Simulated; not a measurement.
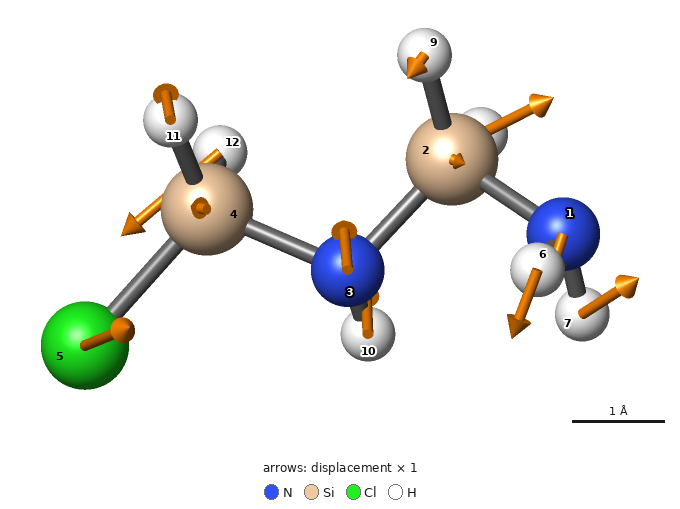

This is a relaxation of Si₂N₂H₇Cl. The starting structure is drawn; orange arrows show the displacements, at their true length. The two geometries are superimposed by the best rigid fit.

Style: ball-and-stick. Shown at a tilt.

The run was meant to prepare an end point of a later path (inversion) calculation, from a guessed geometry; whether the relaxed structure still is that end point isn't judged here.

Method: RKS B3LYP-D4/def2-mTZVP. Set-up: no spin polarisation; force threshold 0.015 eV/Å; at most 40 steps.

> What happened in the run?

After 24 geometry steps the energy has fallen by 36.9 kcal/mol. The largest force component goes from 3.6 to 0.011 eV/Å. The Cl atom moves most after the best rigid fit: 1.56 Å. Largest moves by element: Cl 1.56 Å, H 1.43 Å, N 1.05 Å, Si 0.29 Å. Some distances before and after: Si–Si 2.765 → 3.116 Å, Cl–Si 2.021 → 2.100 Å, N–Si 1.648 → 1.720 Å, N–Si 1.673 → 1.745 Å. Bond angles that change, for instance: Si–N–Si 109.2° → 128.5°, N–Si–N 97.7° → 110.6°, Si–N–H 109.0° → 121.3°. Cost: 87 s on 2 threads of Arm Neoverse V2 (shared host), peak memory 0.3 GiB.
